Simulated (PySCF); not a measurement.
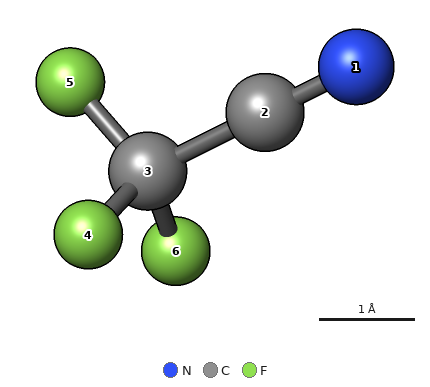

*The structure (ball-and-stick view, seen at a tilt; atoms are numbered from 1 in the order of the input).*

# C₂F₃N: frequency calculation

- system: C₂F₃N (Acetonitrile, trifluoro-), SMILES N#CC(F)(F)F
- method: PBE0/pcSseg-1 displacements along normal modes, gas phase (PySCF 2.14.0)

The input sets isotopic masses.

Input:
```
{"job": {"xc": "PBE0", "basis": "pcSseg-1", "grid": 2, "temperatures": [200, 350], "kind": "vib", "mass_numbers": [14, 13, 12, 19, 19, 19]}, "charge": 0, "multiplicity": 1}
N      2.174325     0.029861    -0.002097
C      1.025145     0.014851    -0.008239
C     -0.453598    -0.004721    -0.016888
F     -0.893366    -0.998319    -0.779801
F     -0.916460    -0.175073     1.215771
F     -0.923555     1.141362    -0.495042
```

The first line tells a small driver script what to run in PySCF; the rest is the geometry in Å.

Hardware: 1 CPU thread, shared host.

Launch command:
```bash
OMP_NUM_THREADS=1 python <driver script> task.json out
```

What the program printed:
```
mode    cm-1    km/mol   phi_rrr   E(+)/cm-1  E(-)/cm-1
  1    195.40     6.56      -6.3      36.34      36.86
  2    195.95     6.49       0.1      36.66      36.71
  3    466.13     3.14      31.4      85.11      82.87
  4    466.65     3.10      18.9      84.76      83.39
  5    524.17     5.99     -23.4      93.52      95.20
  6    628.69     0.78       0.3     113.21     113.19
  7    628.85     0.77       0.1     113.22     113.24
  8    827.37     4.67      97.8     152.49     145.44
  9   1246.66   351.84    -241.0     216.15     233.46
 10   1247.66   351.85      35.8     226.20     223.61
 11   1263.67   365.01     -91.5     224.15     230.72
 12   2361.32    26.33    -598.6     404.32     447.39
```

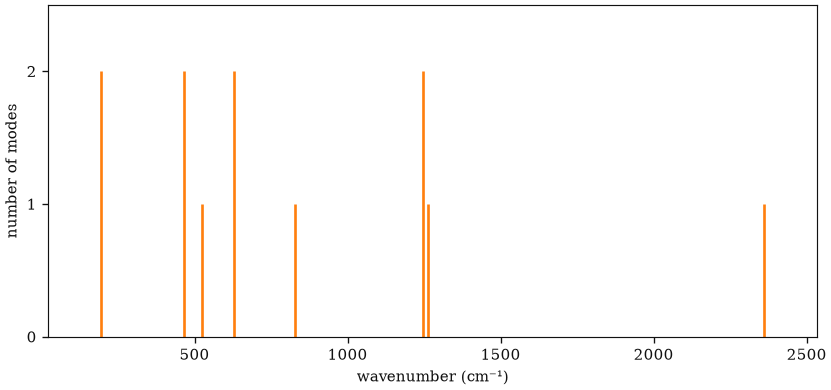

*Harmonic vibrational wavenumbers from the force constants; neighbouring modes closer than 10 cm⁻¹ are counted in one stick.*

12 modes from 195 to 2361 cm⁻¹, none imaginary.

Results in brief:

```json
{"quantity": "outcome", "value": "converged"}
{"quantity": "wavenumbers, lowest and highest", "value": "195 and 2361 cm⁻¹"}
{"quantity": "wall time", "value": "1.7 min"}
{"quantity": "peak memory", "value": "0.54 GiB"}
```

Hardware used: one thread of AMD EPYC 9R14. The machine was shared with other jobs.
